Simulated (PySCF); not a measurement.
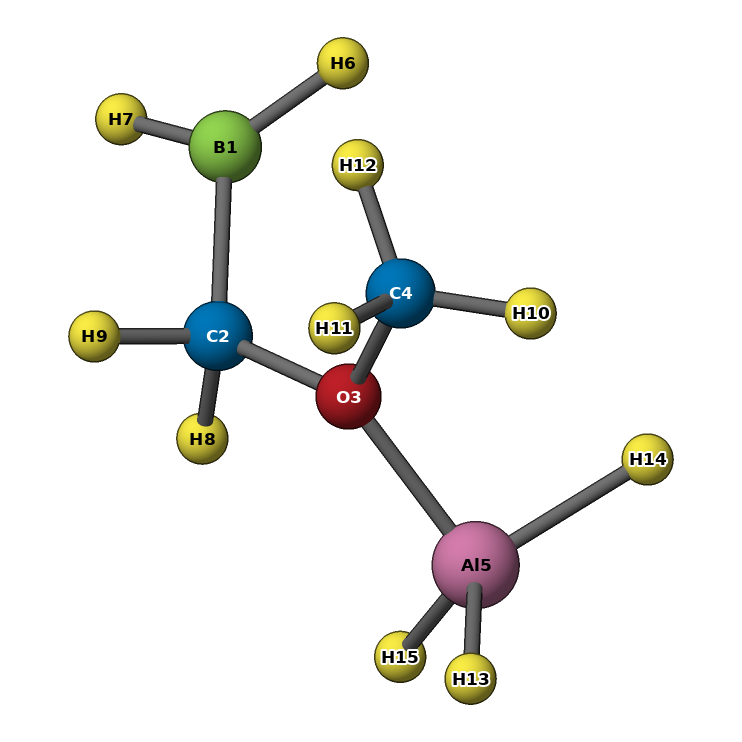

The questions are on isotropic NMR shieldings of the H atoms. Geometry: a frame of a GFN2-xTB molecular-dynamics simulation, not a minimum. Level of theory: GIAO PBE0/pcSseg-1 NMR shielding, non-relativistic, gas phase (PySCF 2.14.0).

List the isotropic NMR shieldings of the H atoms.

```tsv
atom	σ (ppm)
H6	22.92
H7	23.41
H8	24.61
H9	26.81
H10	26.66
H11	25.60
H12	27.14
H13	26.70
H14	27.05
H15	27.29
```

Time and hardware: the PBE0/pcSseg-1 NMR shielding run behind this (15 atoms in its input) took 42 s on one thread (processor not recorded).
